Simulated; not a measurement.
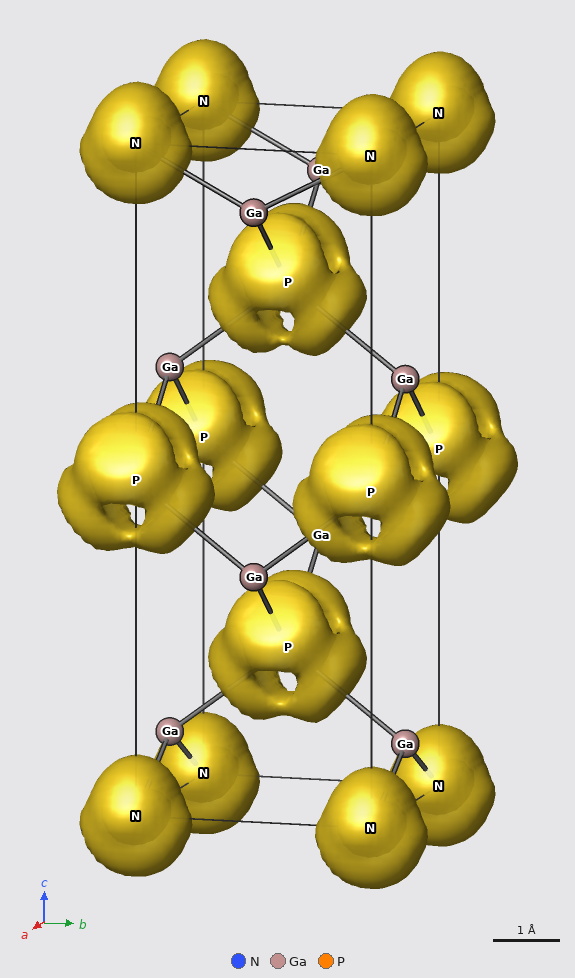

Figure 1: Ga$_{4}$P$_{3}$N. Isosurface of the electron localisation function at 0.75 (yellow), seen slightly off an axis. Core shells and regions of very low density are left out. Sticks mark near contacts.

Space group P-4m2; started from the ordered alloy on zincblende lattice prototype, which need not be the ambient phase.

Level of theory: DFT, PBE, plane waves, PAW.

In a PAW calculation such maps are meaningful between the atoms, not at the nuclei.

> Describe the localisation domains.

The surface consists of three regions on P in which the atom's valence shell and bonds are merged and one region wrapped around N (its valence shell), counted in one cell of 8 atoms. Any copies at cell faces, edges or corners count once.

Values along some short contacts:
Ga–N (2.11 Å): the ELF peaks at about 0.85 in the valence shell of N, 0.7 Å from its nucleus, and is about 0.45 at the midpoint. Ga–P (2.34 Å): the ELF peaks at about 0.90 in the valence shell of P, 0.9 Å from its nucleus, and is about 0.75 at the midpoint.

The PBE relaxation behind this (8 atoms in its input) needed 30 s of wall time on 4 threads of Arm Neoverse V1, with a peak memory of 0.5 GiB. Launch command: `dft run input.yaml --threads 4 --pin off --max-ram 6451MiB --backend cpu --events-out ev --progress --plain --runs-dir out`. The host was shared, so the time is rough. The program was a development build.
